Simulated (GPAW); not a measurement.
# A Rh chain with a Cl atom on top of one atom: converging a transmission, part 3 of 5

Wanted: a convergence study of zero-bias transport through a Rh chain with a Cl atom on top of one atom, with run times.

GPAW 26.7.0; GPAW LCAO, PAW setups; Landauer transmission from Green's functions with principal layers (ASE), zero bias.

So far. Step 6 (Varying the width of the vacuum box, box 11 × 11 Å): The conductance equals that of the base run to 0.2 %. Step 7 (Width of the vacuum box, box 13 × 13 Å): The conductance equals that of the base run to 0.2 %.

### Step 9. Energy step: de = 0.2

The thermal integrals interpolate T(E), so the step must resolve what lies within a few kT of the Fermi level.

This step: GPAW LCAO, PAW setups; Landauer transmission from Green's functions with principal layers (ASE), zero bias (GPAW 26.7.0).

Input file run.py:

```python
import json
import numpy as np
from ase import Atoms
from ase.transport.calculators import TransportCalculator
from gpaw import GPAW, FermiDirac
from gpaw.lcao.tools import get_lcao_hamiltonian
from scipy.linalg import eigh

# The junction with lead layers at both ends, along the third cell vector
device = Atoms(
    ['Rh', 'Rh', 'Rh', 'Rh', 'Rh', 'Rh', 'Rh', 'Rh', 'Cl', 'Rh', 'Rh', 'Rh', 'Rh', 'Rh', 'Rh', 'Rh'],
    positions=[
        [4.50000, 4.50000, 1.15000],
        [4.50000, 4.50000, 3.45000],
        [4.50000, 4.50000, 5.75000],
        [4.50000, 4.50000, 8.05000],
        [4.50000, 4.50000, 10.35000],
        [4.50000, 4.50000, 12.65000],
        [4.50000, 4.50000, 14.95000],
        [4.50000, 4.50000, 17.25000],
        [6.44080, 4.50000, 17.25000],
        [4.50000, 4.50000, 19.55000],
        [4.50000, 4.50000, 21.85000],
        [4.50000, 4.50000, 24.15000],
        [4.50000, 4.50000, 26.45000],
        [4.50000, 4.50000, 28.75000],
        [4.50000, 4.50000, 31.05000],
        [4.50000, 4.50000, 33.35000]],
    cell=[[9.0, 0.0, 0.0], [0.0, 9.0, 0.0], [0.0, 0.0, 34.5]],
    pbc=True)

# One principal layer of the lead: the first 5 atoms of the device
lead = Atoms(
    ['Rh', 'Rh', 'Rh', 'Rh', 'Rh'],
    positions=[
        [4.50000, 4.50000, 1.15000],
        [4.50000, 4.50000, 3.45000],
        [4.50000, 4.50000, 5.75000],
        [4.50000, 4.50000, 8.05000],
        [4.50000, 4.50000, 10.35000]],
    cell=[[9.0, 0.0, 0.0], [0.0, 9.0, 0.0], [0.0, 0.0, 11.5]],
    pbc=True)

settings = dict(mode='lcao', basis='dzp', xc='PBE', h=0.2,
                occupations=FermiDirac(0.1), maxiter=250,
                mixer=dict(beta=0.1, nmaxold=8, weight=100.0),
                convergence=dict(density=0.0001))
energies = np.arange(-3, 3 + 1e-9, 0.2)
eta = 0.0001
n1, n2 = 1, 1
# k and -k transmit alike, so half of the mesh across the current serves
mesh = [(i, j) for i in range(n1) for j in range(n2) if (i, j) <= (-i % n1, -j % n2)]
weights = np.array([1 if (i, j) == (-i % n1, -j % n2) else 2 for i, j in mesh]) / (n1 * n2)


def ground_state(atoms, size, txt):
    atoms.calc = GPAW(kpts={'size': size, 'gamma': True}, symmetry={'tolerance': 1e-3}, txt=txt, **settings)
    atoms.get_potential_energy()
    return atoms.calc.get_fermi_level()


def blocks(atoms, fermi, points, nz, cells):
    """H - E_F S and S between cell 0 and the cells above it, at each point across the current."""
    kz = np.arange(nz) / nz
    calc = atoms.calc.fixed_density(kpts=[(*k, z) for k in points for z in kz], symmetry='off', txt=None)
    H, S = get_lcao_hamiltonian(calc)
    H = (H - fermi * S).reshape(len(H), len(points), nz, *S.shape[1:])
    S = S.reshape(H.shape[1:])
    phases = [np.exp(-2j * np.pi * kz * R) / nz for R in cells]
    return [(np.einsum('skzij,z->ksij', H, p), np.einsum('kzij,z->kij', S, p)) for p in phases]


def pair(a, b):
    return np.block([[a, b], [b.T.conj(), a]])


def count_channels(h, s, cells, nk=240):
    """Half the number of times that the lead's bands cross each energy, unfolded to its shortest repeat."""
    b = len(h) // cells
    bands = []
    for k in (np.arange(nk + 1) + 0.5) / nk:
        hk, sk = h[:b, :b].copy(), s[:b, :b].copy()
        for R in range(1, cells):
            phase, block = np.exp(2j * np.pi * k * R), slice(R * b, (R + 1) * b)
            hk += h[:b, block] * phase + (h[:b, block] * phase).T.conj()
            sk += s[:b, block] * phase + (s[:b, block] * phase).T.conj()
        bands.append(eigh(hk, sk, eigvals_only=True))
    below = np.array(bands)[:, :, None] < energies
    return (below[1:] != below[:-1]).sum((0, 1)) / 2


fermi_lead = ground_state(lead, (1, 1, 10), 'lead.txt')
fermi_device = ground_state(device, (1, 1, 3), 'device.txt')
T, channels, eigen, tail, misfit, shifts = [], [], [], 0.0, 0.0, []
for first in range(0, len(mesh), 434):
    points = [(i / n1, j / n2) for i, j in mesh[first:first + 434]]
    (H0k, S0k), (H1k, S1k), (H2k, _) = blocks(lead, fermi_lead, points, 5, range(3))
    [(Hk, Sk)] = blocks(device, fermi_device, points, 2, [0])
    tail = max(tail, abs(H2k).max())
    for H0, S0, H1, S1, H, S in zip(H0k, S0k, H1k, S1k, Hk, Sk):
        n = len(S0)
        # Shift the lead onto the potential of the device's first layer
        shift = ((H[:, 0, 0] - H0[:, 0, 0]) / S0[0, 0]).real.mean()
        shifts.append(shift)
        misfit = max(misfit, abs(H[:, :n, :n] - H0 - shift * S0).max())
        Tk, Ck, Ek = [], [], []
        for s in range(len(H)):
            t = s % len(H0)  # a lead without moments serves both spins
            h1, s1 = pair(H0[t] + shift * S0, H1[t] + shift * S1), pair(S0, S1)
            leads = dict(h1=h1, s1=s1, energies=energies, eta=eta, eta1=eta, eta2=eta)
            calc = TransportCalculator(h=H[s], s=S, eigenchannels=0, **leads)
            Tk.append(calc.get_transmission())
            Ck.append(count_channels(h1, s1, 10))
        T.append(Tk)
        channels.append(Ck)
        eigen.append(Ek)
T, channels = np.array(T), np.array(channels)
mean, open_channels = np.einsum('kse,k->se', T, weights), np.einsum('kse,k->se', channels, weights)

print(f'basis functions: device {len(S)}, principal layer {n}')
print(f'Fermi level: lead {fermi_lead:.4f} eV, device {fermi_device:.4f} eV; lead shifted by {np.mean(shifts):.4f} eV')
print(f'largest coupling past the next layer {tail:.2e} eV, largest misfit of the first layer {misfit:.3f} eV')
print('  E-E_F (eV)   ' + 'T (one spin)  channels')
for e, t, c in zip(energies, mean.T, open_channels.T):
    print(f'{e:10.3f}  ', *[f'{x:11.4e}' for x in t], *[f'{x:9.4f}' for x in c])

kT = 8.617333e-5 * 300
fine = np.linspace(energies[0], energies[-1], 4001)
both = np.exp(np.interp(fine, energies, np.log(np.maximum(mean.sum(0) * 2 / len(mean), 1e-30))))
fermi = lambda mu: 1 / (1 + np.exp(np.clip((fine - mu) / kT, -200, 200)))
slope = fermi(0) * (1 - fermi(0)) / kT
G = np.trapezoid(both * slope, fine) / 2
seebeck = -np.trapezoid(both * slope * fine, fine) / (2 * G * 300) * 1e6
print(f'conductance at 300 K: {G:.5g} G0 a cell; thermopower {seebeck:.4g} uV/K')
bias = [0.1, 0.2, 0.5, 1.0, 1.5, 2.0]
current = [38.74 * np.trapezoid(both * (fermi(V / 2) - fermi(-V / 2)), fine) for V in bias]
for V, I in zip(bias, current):
    print(f'current from the zero-bias T(E) at {V} V: {I:.5g} uA')
zero = abs(energies).argmin()
json.dump(dict(energies=energies.tolist(), T=mean.tolist(), channels=open_channels.tolist(), G=G, seebeck=seebeck,
               bias=bias, current=current, tail=tail, misfit=misfit, shift=np.mean(shifts), n_device=len(S), n_lead=n,
               fermi=[fermi_lead, fermi_device], energy=device.get_potential_energy(),
               moments=device.get_magnetic_moments().tolist(), mesh=mesh, weights=weights.tolist(),
               T_k=T[:, :, zero].tolist(), eigen=np.array(eigen[0]).tolist()), open('result.json', 'w'))
```

Command:

```bash
> OMP_NUM_THREADS=1 OPENBLAS_NUM_THREADS=2 python run.py
```

What it wrote:

```text
basis functions: device 418, principal layer 135
Fermi level: lead -3.7264 eV, device -3.6521 eV; lead shifted by 0.0012 eV
largest coupling past the next layer 2.07e-04 eV, largest misfit of the first layer 0.044 eV
  E-E_F (eV)   T (one spin)  channels
    -3.000    2.0020e+00    3.0000
    -2.800    1.9948e+00    3.0000
    -2.600    1.9803e+00    3.0000
    -2.400    1.9737e+00    3.0000
    -2.200    2.0293e+00    3.0000
    -2.000    2.2454e+00    3.0000
    -1.800    2.5980e+00    3.0000
    -1.600    2.8441e+00    3.0000
    -1.400    2.9437e+00    3.0000
    -1.200    2.9369e+00    3.0000
    -1.000    3.0680e+00    5.0000
    -0.800    3.6867e+00    6.0000
    -0.600    3.9656e+00    6.0000
    -0.400    4.3177e+00    6.0000
    -0.200    4.2446e+00    6.0000
     0.000    3.0180e+00    4.0000
[...]
1.600    1.5358e-01    1.0000
     1.800   -9.9512e-06    1.0000
     2.000    4.9355e-01    1.0000
     2.200    9.4983e-01    1.0000
     2.400    9.9889e-01    1.0000
     2.600    9.8430e-01    1.0000
     2.800    9.6405e-01    1.0000
     3.000    1.3787e+00    3.0000
conductance at 300 K: 3.1099 G0 a cell; thermopower 6.855 uV/K
current from the zero-bias T(E) at 0.1 V: 24.25 uA
current from the zero-bias T(E) at 0.2 V: 49.243 uA
current from the zero-bias T(E) at 0.5 V: 130.02 uA
current from the zero-bias T(E) at 1.0 V: 268.88 uA
current from the zero-bias T(E) at 1.5 V: 399.71 uA
current from the zero-bias T(E) at 2.0 V: 512.39 uA
```

Run time: 4.9 min. Hardware: 2 threads of Intel Xeon Platinum 8259CL at 2.50GHz (Skylake/Cascade Lake), shared host; peak memory 1.4 GiB.

Numbers from this step:

| Quantity | Value |
| --- | --- |
| conductance | 3.110 G₀ |
| largest misfit of the first principal layer | 0.04400 eV |
| shift that aligns the lead | 0.001172 eV |
| transmission at the Fermi level (one spin) | 3.018 |

One spin. The transmission, zone mean by energy, zero at the Fermi level:

| energy (eV) | transmission, zone mean |
| --- | --- |
| -3.00 | 2.00 |
| -2.60 | 1.98 |
| -2.20 | 2.03 |
| -2.00 | 2.25 |
| -1.60 | 2.84 |
| -1.20 | 2.94 |
| -0.80 | 3.69 |
| -0.60 | 3.97 |
| -0.40 | 4.32 |
| -0.20 | 4.24 |
| 0.00 | 3.02 |
| 0.20 | 2.96 |
| 0.60 | 2.85 |
| 0.80 | 2.70 |
| 1.20 | 0.381 |
| 1.60 | 0.154 |
| 2.00 | 0.494 |
| 2.20 | 0.950 |
| 2.60 | 0.984 |
| 3.00 | 1.38 |

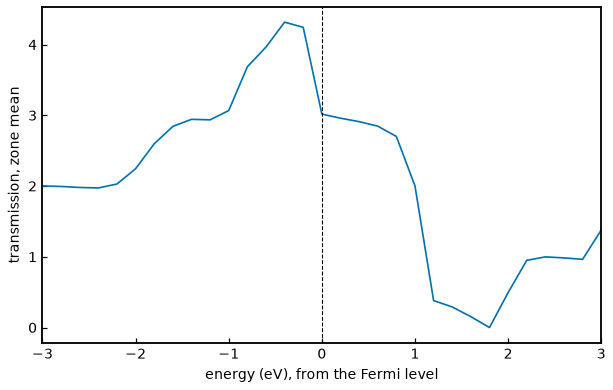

Transmission, zone mean against energy.

Crossings of the lead's bands, unfolded to its shortest repeat. The open channels, zone mean by energy, zero at the Fermi level:

| energy (eV) | open channels, zone mean |
| --- | --- |
| -3.00 | 3 |
| -2.60 | 3 |
| -2.20 | 3 |
| -2.00 | 3 |
| -1.60 | 3 |
| -1.20 | 3 |
| -0.80 | 6 |
| -0.60 | 6 |
| -0.20 | 6 |
| 0.00 | 4 |
| 0.20 | 4 |
| 0.60 | 4 |
| 0.80 | 4 |
| 1.20 | 1 |
| 1.60 | 1 |
| 2.00 | 1 |
| 2.20 | 1 |
| 2.60 | 1 |
| 3.00 | 3 |

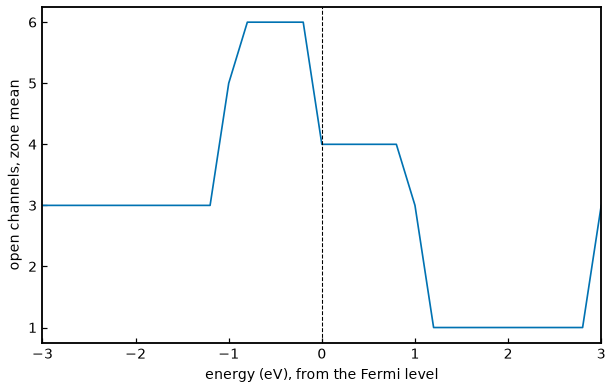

Open channels, zone mean against energy.

Not self-consistent under bias; the bias window is split evenly. Current through one cell, from the zero-bias transmission against bias:

| bias (V) | current through one cell, from the zero-bias transmission (mA) |
| --- | --- |
| 0.100 | 0.0243 |
| 0.200 | 0.0492 |
| 0.500 | 0.130 |
| 1.000 | 0.269 |
| 1.500 | 0.400 |
| 2.000 | 0.512 |

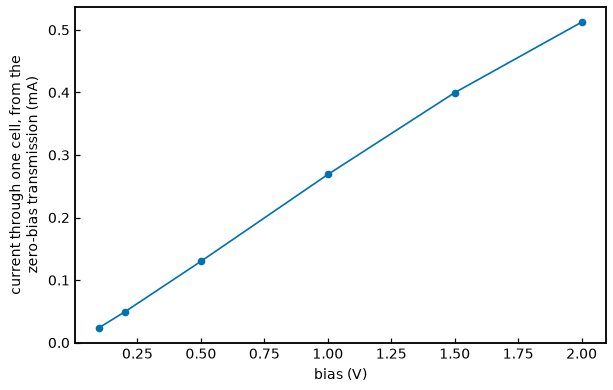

Current through one cell, from the zero-bias transmission, plotted against bias.

The conductance, 3.11 G₀, lies 1.6 % below that of the base run.

### Step 10. Energy step: de = 0.1

Edit run.py of step 9 so:

```diff
@@ -47,3 +47,3 @@
                 convergence=dict(density=0.0001))
-energies = np.arange(-3, 3 + 1e-9, 0.2)
+energies = np.arange(-3, 3 + 1e-9, 0.1)
 eta = 0.0001
```

What it wrote:

```text
basis functions: device 418, principal layer 135
Fermi level: lead -3.7264 eV, device -3.6521 eV; lead shifted by 0.0012 eV
largest coupling past the next layer 2.07e-04 eV, largest misfit of the first layer 0.044 eV
  E-E_F (eV)   T (one spin)  channels
    -3.000    2.0020e+00    3.0000
    -2.900    1.9985e+00    3.0000
    -2.800    1.9948e+00    3.0000
    -2.700    1.9886e+00    3.0000
    -2.600    1.9803e+00    3.0000
    -2.500    1.9736e+00    3.0000
    -2.400    1.9737e+00    3.0000
    -2.300    1.9884e+00    3.0000
    -2.200    2.0293e+00    3.0000
    -2.100    2.1115e+00    3.0000
    -2.000    2.2454e+00    3.0000
    -1.900    2.4198e+00    3.0000
    -1.800    2.5980e+00    3.0000
    -1.700    2.7435e+00    3.0000
    -1.600    2.8441e+00    3.0000
    -1.500    2.9069e+00    3.0000
[...]
2.300    9.9247e-01    1.0000
     2.400    9.9889e-01    1.0000
     2.500    9.9334e-01    1.0000
     2.600    9.8430e-01    1.0000
     2.700    9.7443e-01    1.0000
     2.800    9.6405e-01    1.0000
     2.900    9.5100e-01    1.0000
     3.000    1.3787e+00    3.0000
conductance at 300 K: 3.1521 G0 a cell; thermopower 9.403 uV/K
current from the zero-bias T(E) at 0.1 V: 24.639 uA
current from the zero-bias T(E) at 0.2 V: 50.251 uA
current from the zero-bias T(E) at 0.5 V: 132.06 uA
current from the zero-bias T(E) at 1.0 V: 271.29 uA
current from the zero-bias T(E) at 1.5 V: 402.47 uA
current from the zero-bias T(E) at 2.0 V: 516.2 uA
```

Elapsed: 5.4 min, on 2 threads; peak memory 1.4 GiB.

This step gave:

| Quantity | Value |
| --- | --- |
| conductance | 3.152 G₀ |

One spin. The transmission, zone mean by energy, zero at the Fermi level:

| energy (eV) | transmission, zone mean |
| --- | --- |
| -3.0000 | 2.00 |
| -2.8000 | 1.99 |
| -2.5000 | 1.97 |
| -2.3000 | 1.99 |
| -2.0000 | 2.25 |
| -1.8000 | 2.60 |
| -1.5000 | 2.91 |
| -1.3000 | 2.96 |
| -1.0000 | 3.07 |
| -0.8000 | 3.69 |
| -0.5000 | 4.27 |
| -0.4000 | 4.32 |
| -0.3000 | 4.25 |
| 0.0000 | 3.02 |
| 0.2000 | 2.96 |
| 0.5000 | 2.88 |
| 0.7000 | 2.80 |
| 1.0000 | 2.00 |
| 1.2000 | 0.381 |
| 1.5000 | 0.232 |
| 1.7000 | 0.0601 |
| 2.0000 | 0.494 |
| 2.2000 | 0.950 |
| 2.5000 | 0.993 |
| 2.7000 | 0.974 |
| 3.0000 | 1.38 |

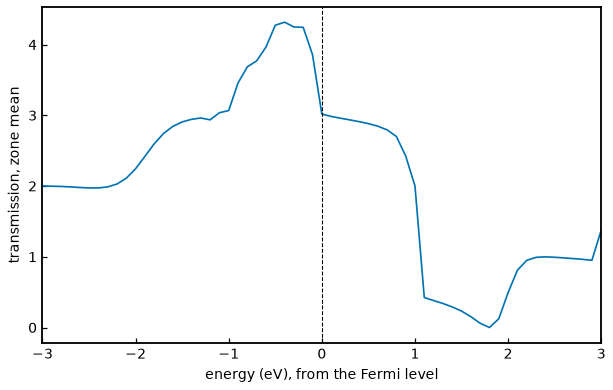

Transmission, zone mean against energy.

Crossings of the lead's bands, unfolded to its shortest repeat. The open channels, zone mean by energy, zero at the Fermi level:

| energy (eV) | open channels, zone mean |
| --- | --- |
| -3.000 | 3 |
| -2.500 | 3 |
| -2.000 | 3 |
| -1.500 | 3 |
| -1.000 | 5 |
| -0.500 | 6 |
| 0.000 | 4 |
| 0.500 | 4 |
| 1.000 | 3 |
| 1.500 | 1 |
| 2.000 | 1 |
| 2.500 | 1 |
| 3.000 | 3 |

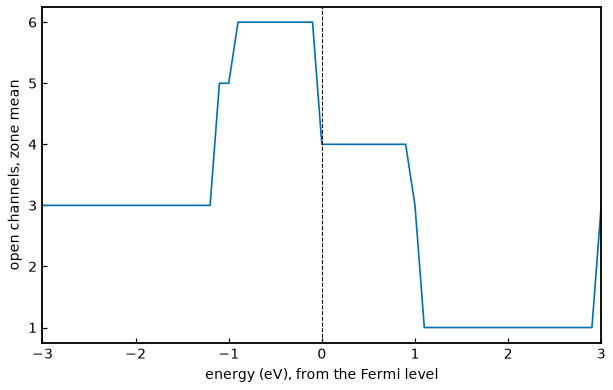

Open channels, zone mean against energy.

Not self-consistent under bias; the bias window is split evenly. Current through one cell, from the zero-bias transmission against bias:

| bias (V) | current through one cell, from the zero-bias transmission (mA) |
| --- | --- |
| 0.100 | 0.0246 |
| 0.200 | 0.0503 |
| 0.500 | 0.132 |
| 1.000 | 0.271 |
| 1.500 | 0.402 |
| 2.000 | 0.516 |

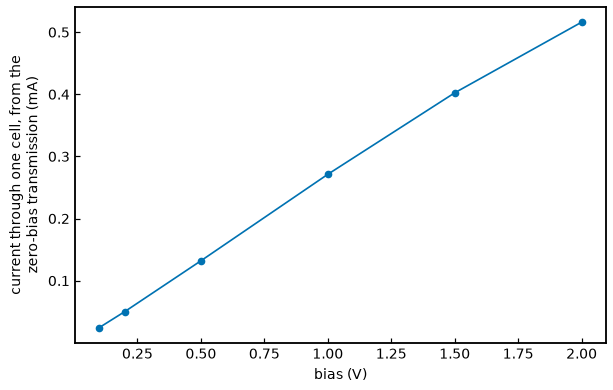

Current through one cell, from the zero-bias transmission against bias.

The conductance, 3.15 G₀, lies 0.3 % below that of the base run.

### Step 11. Varying the energy step: de = 0.025

Edit run.py of step 10 so:

```diff
@@ -47,3 +47,3 @@
                 convergence=dict(density=0.0001))
-energies = np.arange(-3, 3 + 1e-9, 0.1)
+energies = np.arange(-3, 3 + 1e-9, 0.025)
 eta = 0.0001
```

What it wrote:

```text
basis functions: device 418, principal layer 135
Fermi level: lead -3.7264 eV, device -3.6521 eV; lead shifted by 0.0012 eV
largest coupling past the next layer 2.07e-04 eV, largest misfit of the first layer 0.044 eV
  E-E_F (eV)   T (one spin)  [channel counts left out]
    -3.000    2.0020e+00
    -2.975    2.0010e+00
    -2.950    2.0001e+00
[...]
2.975    1.2605e+00
     3.000    1.3787e+00
conductance at 300 K: 3.1131 G0 a cell; thermopower 8.574 uV/K
current from the zero-bias T(E) at 0.1 V: 24.375 uA
current from the zero-bias T(E) at 0.2 V: 49.907 uA
current from the zero-bias T(E) at 0.5 V: 131.95 uA
current from the zero-bias T(E) at 1.0 V: 271.36 uA
current from the zero-bias T(E) at 1.5 V: 402.7 uA
current from the zero-bias T(E) at 2.0 V: 518.87 uA
```

Elapsed: 5.8 min, on 2 threads; peak memory 1.4 GiB.

The conductance, 3.11 G₀, lies 1.5 % below that of the base run.

### Step 12. Varying the energy step: de = 0.0125

Edit run.py of step 11 so:

```diff
@@ -47,3 +47,3 @@
                 convergence=dict(density=0.0001))
-energies = np.arange(-3, 3 + 1e-9, 0.025)
+energies = np.arange(-3, 3 + 1e-9, 0.0125)
 eta = 0.0001
```

What it wrote:

```text
basis functions: device 418, principal layer 135
Fermi level: lead -3.7264 eV, device -3.6521 eV; lead shifted by 0.0012 eV
largest coupling past the next layer 2.07e-04 eV, largest misfit of the first layer 0.044 eV
  E-E_F (eV)   T (one spin)  [channel counts left out]
    -3.000    2.0020e+00
    -2.987    2.0015e+00
    -2.975    2.0010e+00
[...]
2.988    1.3262e+00
     3.000    1.3787e+00
conductance at 300 K: 3.104 G0 a cell; thermopower 8.284 uV/K
current from the zero-bias T(E) at 0.1 V: 24.309 uA
current from the zero-bias T(E) at 0.2 V: 49.816 uA
current from the zero-bias T(E) at 0.5 V: 131.86 uA
current from the zero-bias T(E) at 1.0 V: 271.27 uA
current from the zero-bias T(E) at 1.5 V: 402.55 uA
current from the zero-bias T(E) at 2.0 V: 518.67 uA
```

It took 6.6 min on 2 threads; peak memory 1.4 GiB.

The conductance, 3.10 G₀, lies 1.8 % below that of the base run.

### Step 13. Convergence in the energy step

The runs and the base run on one axis.

This step: convergence of the conductance (GPAW 26.7.0).

The conductance by energy step:

| energy step (eV) | conductance (G₀) |
| --- | --- |
| 0.0125 | 3.10 |
| 0.0250 | 3.11 |
| 0.0750 | 3.16 |
| 0.1000 | 3.15 |
| 0.2000 | 3.11 |

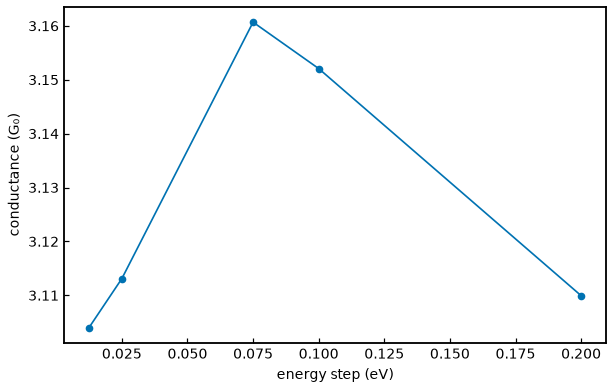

Conductance, plotted against energy step.

[end of part 3 of 5]

[Logs are printed without paths, hosts, clocks, repeated set-up lines and the standing remarks that a program may print on its own settings, such as how far it seeks lower states.]

[Hosts, paths, dates, database ids (printed as entryN), source tags and the programs' standing remarks are cut or masked in the printed files.]
